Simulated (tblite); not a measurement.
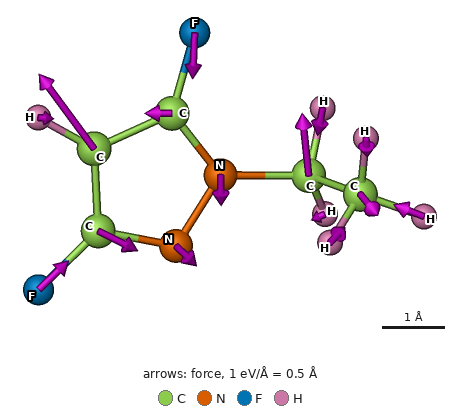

Starting geometry of C$_{5}$H$_{6}$F$_{2}$N$_{2}$ with the computed forces as purple arrows. A ball-and-stick model, seen face on.

All numbers below come from GFN2-xTB geometry optimisation, gas phase in tblite 0.8.0. 

Question: Is this structure relaxed? If not, where do the atoms go?

Answer: It isn't relaxed: the largest force vector, on a C atom, is 3.20 eV/Å. The final displacements follow the starting forces only in part (cosine between the two patterns 0.31). An H atom moves most after the best rigid fit: 0.39 Å. By element the largest moves are H 0.39 Å, F 0.17 Å, C 0.07 Å, N 0.04 Å. Among the contacts that change: C–H 1.122 → 1.086 Å, C–C 1.368 → 1.403 Å, C–F 1.365 → 1.330 Å, C–N 1.465 → 1.442 Å. Bond angles that change, for instance: N–C–H 115.0° → 106.8°, C–C–C 108.9° → 101.8°, C–C–H 103.6° → 110.6°. Among other motions, torsion angles change about C–C by about 25°. Over 46 geometry steps the energy falls by 12.5 kcal/mol. Cost: 0.2 s on 1 thread of Arm Neoverse V2, with other jobs on the host.
